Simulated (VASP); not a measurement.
# Os(0001), layer by layer

A slab of 7 layers with Os(0001) faces, not relaxed. Calculated in VASP with the PBE functional (a plane-wave cutoff of 300 eV and 18 × 18 × 1 k-points). The map gives each layer's density of states an atom. Energies come in steps of 0.2 eV.

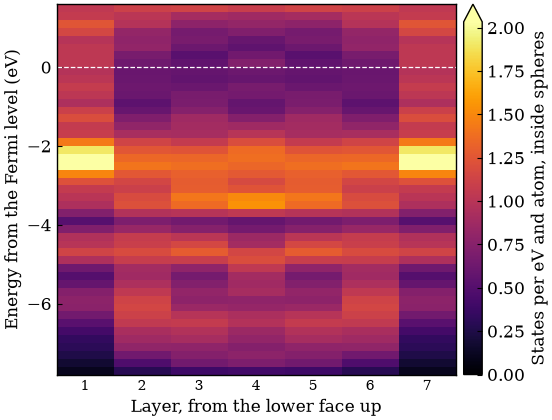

On average between −2 and 0 eV the outermost layers have 1.1 states per eV and atom, the middle layer 0.75. Between 0 and 1 eV the outermost layers have 1.0 states per eV and atom on average, the middle layer 0.64. Spin–orbit coupling is left out.

Measured cost: 39 s on 2 MPI ranks of Intel Xeon 6975P-C (Granite Rapids), shared host (VASP, SCF and DOS, PBE, Os, 7 atoms, k-mesh 18×18×1, cutoff 300 eV).
